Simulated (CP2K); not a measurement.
# Near-edge X-ray absorption of boroxine by TDDFT, part 2 of 2

Aim: the absorption lines of gas-phase boroxine (O K edge), atom by atom, and how they depend on functional, basis and the core-level correction.

CP2K 2026.2; core excitations of boroxine by linear-response TDDFT with core-valence separation.

So far. Step 4 (GW2X correction, O K edge): Against PBEh(45%) in aug-cc-pVDZ, the leading line moves by +5.03 eV, to 534.86 eV. Step 5 (Another functional, O K edge): Against PBEh(45%) in aug-cc-pVDZ, the leading line moves by -8.48 eV, to 521.35 eV; the strength of O2's goes from 0.0295 to 0.0203. The next line of O2 over the strength cut lies 1.77 eV higher, against 3.20.

**6. Another basis, O K edge**

Level of this step: core excitations by linear-response TDDFT with core-valence separation, all-electron GAPW, PBEh(45%) (CP2K).

Changed: basis from aug-cc-pVDZ to aug-pc-1.

The input, run.inp:

```
&GLOBAL
  PROJECT mol
  RUN_TYPE ENERGY
  PRINT_LEVEL LOW
  PREFERRED_DIAG_LIBRARY SCALAPACK
&END GLOBAL
&FORCE_EVAL
  &DFT
    BASIS_SET_FILE_NAME EMSL_BASIS_SETS
    POTENTIAL_FILE_NAME POTENTIAL
    AUTO_BASIS RI_XAS MEDIUM
    CHARGE 0
    &MGRID
      CUTOFF 300
      REL_CUTOFF 50
      NGRIDS 5
    &END MGRID
    &QS
      METHOD GAPW
    &END QS
    &POISSON
      PERIODIC NONE
      PSOLVER WAVELET
    &END POISSON
    &SCF
      SCF_GUESS ATOMIC
      EPS_SCF 1.0E-07
      MAX_SCF 60
    &END SCF
    &XC
      &XC_FUNCTIONAL
        &HYB_GGA_XC_PBEH
          _BETA 0.45
        &END HYB_GGA_XC_PBEH
      &END XC_FUNCTIONAL
      &HF
        FRACTION 0.45
        &MEMORY
          MAX_MEMORY 3600
        &END MEMORY
      &END HF
    &END XC
    &XAS_TDP
      &DONOR_STATES
        DEFINE_EXCITED BY_INDEX
        ATOM_LIST 2
        STATE_TYPES 1s
        N_SEARCH 6
        LOCALIZE
      &END DONOR_STATES
      TAMM_DANCOFF T
      N_EXCITED 30
      GRID O 150 200
      &KERNEL
        RI_REGION 3
        &XC_FUNCTIONAL
          &HYB_GGA_XC_PBEH
            _BETA 0.45
          &END HYB_GGA_XC_PBEH
        &END XC_FUNCTIONAL
        &EXACT_EXCHANGE
          FRACTION 0.45
        &END EXACT_EXCHANGE
      &END KERNEL
    &END XAS_TDP
    &LOCALIZE
    &END LOCALIZE
  &END DFT
  &SUBSYS
    &CELL
      ABC 13 13 13
      PERIODIC NONE
    &END CELL
    &TOPOLOGY
      &CENTER_COORDINATES
      &END CENTER_COORDINATES
    &END TOPOLOGY
    &COORD
      B    -0.473204    1.254975    0.358284
      O    -1.301985    0.146346    0.440180
      B    -0.830359   -1.108688    0.083923
      O     0.475425   -1.261609   -0.358427
      B     1.301380   -0.145883   -0.446370
      O     0.829863    1.113395   -0.094264
      H    -0.877149    2.329048    0.681999
      H    -1.549605   -2.057303    0.159888
      H     2.425633   -0.270282   -0.825214
    &END COORD
    &KIND B
      BASIS_SET aug-pc-1
      POTENTIAL ALL
    &END KIND
    &KIND O
      BASIS_SET aug-pc-1
      POTENTIAL ALL
    &END KIND
    &KIND H
      BASIS_SET aug-pc-1
      POTENTIAL ALL
    &END KIND
  &END SUBSYS
&END FORCE_EVAL
```

Command:

```sh
$ OMP_NUM_THREADS=2 cp2k.psmp -i run.inp -o run.out
```

Numbers of over 12 decimals in the logs are rounded to 6 here.

Output:

```text
 [... SCF ...]
 Total energy:                                              -301.931120
 [...]
  # Start of calculations for donor state of type 1s for atom   2 of kind O
    The following localized MO(s) have been associated with the donor state(s)
    based on the overlap with the components of a minimal STO basis:
                                             Spin   MO index     overlap(sum)
                                                1          3          0.99939
    The next best overlap for spin 1 is 0.00000 for MO with index    1
    Mulliken population analysis retricted to the associated MO(s) yields:
                                                  Spin  MO index     charge
                                                     1         3      1.000
    Calculations done:
    First singlet XAS excitation energy (eV):                529.255210
  !===========================================================================!
  !     End of TDDFPT driven X-rays absorption spectroscopy calculations      !
  !===========================================================================!
 ENERGY| Total FORCE_EVAL ( QS ) energy [hartree]           -301.931120
```

Wall time 46 s (2 threads of Arm Neoverse V2, shared host); peak memory 1.7 GiB.

Against PBEh(45%) in aug-cc-pVDZ, the leading line moves by -0.58 eV, to 529.25 eV; the strength of O2's goes from 0.0295 to 0.0307.

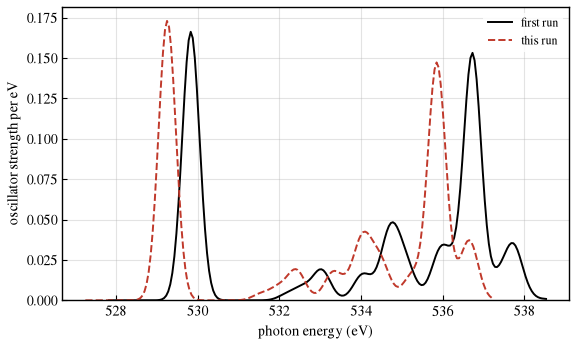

This run beside the first.

**7. Scalar relativity, O K edge**

Changed: relativity from none to ZORA.

The input, run.inp:

```
&GLOBAL
  PROJECT mol
  RUN_TYPE ENERGY
  PRINT_LEVEL LOW
  PREFERRED_DIAG_LIBRARY SCALAPACK
&END GLOBAL
&FORCE_EVAL
  &DFT
    BASIS_SET_FILE_NAME EMSL_BASIS_SETS
    POTENTIAL_FILE_NAME POTENTIAL
    AUTO_BASIS RI_XAS MEDIUM
    CHARGE 0
    &MGRID
      CUTOFF 300
      REL_CUTOFF 50
      NGRIDS 5
    &END MGRID
    &QS
      METHOD GAPW
    &END QS
    &POISSON
      PERIODIC NONE
      PSOLVER WAVELET
    &END POISSON
    &SCF
      SCF_GUESS ATOMIC
      EPS_SCF 1.0E-07
      MAX_SCF 60
    &END SCF
    &RELATIVISTIC
      METHOD ZORA
      ZORA_TYPE MP
      TRANSFORMATION ATOM
    &END RELATIVISTIC
    &XC
      &XC_FUNCTIONAL
        &HYB_GGA_XC_PBEH
          _BETA 0.45
        &END HYB_GGA_XC_PBEH
      &END XC_FUNCTIONAL
      &HF
        FRACTION 0.45
        &MEMORY
          MAX_MEMORY 3600
        &END MEMORY
      &END HF
    &END XC
    &XAS_TDP
      &DONOR_STATES
        DEFINE_EXCITED BY_INDEX
        ATOM_LIST 2
        STATE_TYPES 1s
        N_SEARCH 6
        LOCALIZE
      &END DONOR_STATES
      TAMM_DANCOFF T
      N_EXCITED 30
      GRID O 150 200
      &KERNEL
        RI_REGION 3
        &XC_FUNCTIONAL
          &HYB_GGA_XC_PBEH
            _BETA 0.45
          &END HYB_GGA_XC_PBEH
        &END XC_FUNCTIONAL
        &EXACT_EXCHANGE
          FRACTION 0.45
        &END EXACT_EXCHANGE
      &END KERNEL
    &END XAS_TDP
    &LOCALIZE
    &END LOCALIZE
  &END DFT
  &SUBSYS
    &CELL
      ABC 13 13 13
      PERIODIC NONE
    &END CELL
    &TOPOLOGY
      &CENTER_COORDINATES
      &END CENTER_COORDINATES
    &END TOPOLOGY
    &COORD
      B    -0.473204    1.254975    0.358284
      O    -1.301985    0.146346    0.440180
      B    -0.830359   -1.108688    0.083923
      O     0.475425   -1.261609   -0.358427
      B     1.301380   -0.145883   -0.446370
      O     0.829863    1.113395   -0.094264
      H    -0.877149    2.329048    0.681999
      H    -1.549605   -2.057303    0.159888
      H     2.425633   -0.270282   -0.825214
    &END COORD
    &KIND B
      BASIS_SET aug-cc-pVDZ
      POTENTIAL ALL
    &END KIND
    &KIND O
      BASIS_SET aug-cc-pVDZ
      POTENTIAL ALL
    &END KIND
    &KIND H
      BASIS_SET aug-cc-pVDZ
      POTENTIAL ALL
    &END KIND
  &END SUBSYS
&END FORCE_EVAL
```

Output:

```text
 [... SCF ...]
 Total energy:                                              -302.249797
 [...]
  # Start of calculations for donor state of type 1s for atom   2 of kind O
    The following localized MO(s) have been associated with the donor state(s)
    based on the overlap with the components of a minimal STO basis:
                                             Spin   MO index     overlap(sum)
                                                1          3          0.99450
    The next best overlap for spin 1 is 0.00000 for MO with index    1
    Mulliken population analysis retricted to the associated MO(s) yields:
                                                  Spin  MO index     charge
                                                     1         3      0.995
    Calculations done:
    First singlet XAS excitation energy (eV):                530.778602
  !===========================================================================!
  !     End of TDDFPT driven X-rays absorption spectroscopy calculations      !
  !===========================================================================!
 ENERGY| Total FORCE_EVAL ( QS ) energy [hartree]           -302.249797
```

Wall time 47 s (2 threads); peak memory 1.7 GiB; 80 s of CPU time.

Against PBEh(45%) in aug-cc-pVDZ, the leading line moves by +0.95 eV, to 530.78 eV.

**8. The O K edge level by level**

| level | exact exchange (%) | O2 (eV) |
| --- | --- | --- |
| PBE0 | 25 | 521.35 |
| PBEh(45%) | 45 | 529.83 |
| PBEh(45%) + GW2X | 45 | 534.86 |

Leading lines.

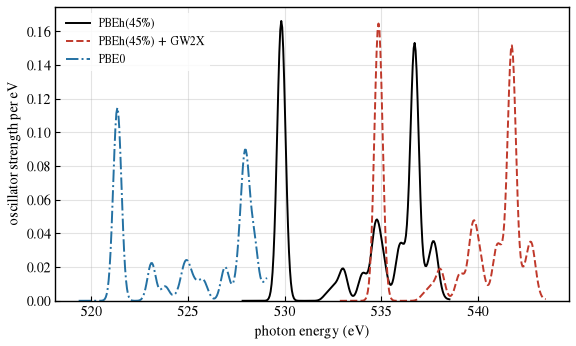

The spectrum at each level.

**9. Summary of results**

| Item | Value |
| --- | --- |
| O 1s ionisation energy, PBEh(45%) + GW2X | O2 539.01 eV |
| O K edge, leading lines, PBEh(45%) + GW2X | O2 534.86 eV |

ZORA raises the O K line by 0.95 eV in this basis. At the O K edge the leading line of O2 moves from 521.4 eV (PBE0) to 529.8 eV (PBEh(45%)); with GW2X it lies at 534.9 eV (PBEh(45%)). Lines are vertical, at one geometry, with no vibrational structure. GW2X ionisation energies and lines can be off by 1 to 2 eV either way, and a good line position may hide errors that cancel. These values hold no scalar relativity, about 0.4 eV for O 1s. Rydberg lines, and the discretised continuum above threshold, depend on the basis and the box.

[Banner, clock and machine lines of the logs are left out without a mark of their own.]

[Logs are printed without paths, hosts, clocks, repeated set-up lines and the standing remarks that a program may print on its own settings, such as how far it seeks lower states.]

[Hosts, paths, dates, database ids (printed as entryN), source tags and the programs' standing remarks are cut or masked in the printed files.]
